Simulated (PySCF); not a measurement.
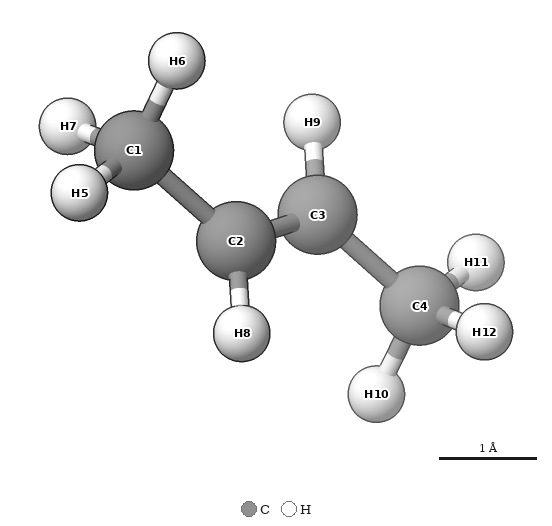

Figure 1. The structure as given in the input (ball-and-stick view, seen at a tilt; atoms are numbered from 1 in the order of the input).

# C4H8: single-point calculation

C4H8 (trans-2-butene), multiplicity 3, computed with BHLYP/cc-pVDZ, UKS (PySCF 2.14.0).

The geometry is that of the parent species in another charge or spin state. The geometry comes from this level: GFN2-xTB.

Input (calc.py):
```python
from pyscf import gto, dft

system = gto.M(
    atom='''
C       -1.369940       1.360840       0.262160
C       -0.656260       0.074470      -0.024510
C        0.657810      -0.073440       0.025720
C        1.369430      -1.361000      -0.262180
H       -2.445110       1.238940       0.163390
H       -1.153520       1.704200       1.273480
H       -1.047290       2.141630      -0.426230
H       -1.276730      -0.773220      -0.285930
H        1.279380       0.773070       0.287650
H        1.172450      -1.689210      -1.282490
H        2.442970      -1.247690      -0.139420
H        1.026810      -2.148600       0.408350
''',
    basis='cc-pvdz',
    spin=2,
    verbose=3,
    charge=0,
    max_memory=1860,
)

ks = dft.UKS(system, xc='bhandhlyp')
ks.conv_tol = 1e-10
ks.grids.level = 5
ks.kernel()
if not ks.converged:
    ks = ks.newton().run(ks.mo_coeff, ks.mo_occ)

etot = ks.e_tot
print('E = %.10f Eh' % etot)
```

Run as:
```bash
OMP_NUM_THREADS=1 python calc.py
```

The program's output:
```
WARN: HOMO -0.0345943528999473 >= LUMO -0.280100649717982

converged SCF energy = -156.969712733316  <S^2> = 2.0092612  2S+1 = 3.0061678
E = -156.9697127333 Eh
```

Summary:

```csv
quantity,value
outcome,converged
total energy,−156.969713 hartree
basis functions,96
⟨S²⟩,2.009
dipole moment,0.00 D
hardware,"1 thread of Arm Neoverse V1, 112 GiB of memory available, shared host"
wall time,48 s
peak memory,0.51 GiB
```
